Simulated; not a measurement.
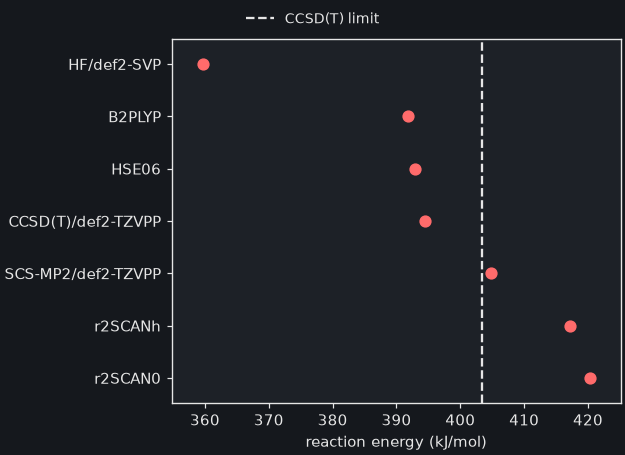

Electronic reaction energy of CH₅BrOSi (C[SiH](O)Br) → CH₄O (CO) + SiHBr ([SiH]Br) [singlet] (SMILES in brackets) at several levels (functionals in def2-TZVPP unless a basis is named), isolated molecules at PBE0-D4 triple-zeta geometries, minima by their frequencies, no zero-point or thermal terms. The line is frozen-core CCSD(T) at the basis limit (MP2 extrapolated from triple and quadruple zeta, plus CCSD(T) less MP2 in a smaller set). B2PLYP holds a correlation term that converges slowly with the basis, so part of the distance to the limit is basis error. No dispersion term is added to B2PLYP. The distance of HF/def2-SVP, CCSD(T)/def2-TZVPP and SCS-MP2/def2-TZVPP to the limit includes basis error. The limit lies 9.0 kJ/mol from CCSD(T)/def2-TZVPP, so the line itself is uncertain by a part of that.

What do zero-point energy and temperature add?

Answer. Zero-point change −5.9 kJ/mol; at 298.15 K and 1 bar the CCSD(T) limit plus thermal terms gives an enthalpy of reaction of 400.2 and a free energy of 352.0 kJ/mol (harmonic PBE0-D4 modes, ideal gas).

Which level comes closest to the line (CCSD(T) limit), and which misses most?

Answer. Closest SCS-MP2/def2-TZVPP (404.8 kJ/mol), against 403.5 kJ/mol; farthest HF/def2-SVP (359.7 kJ/mol).

Caveats: no scalar relativity up to krypton; outer-core shells are correlated without core-valence functions, which makes the correlated values less sure.
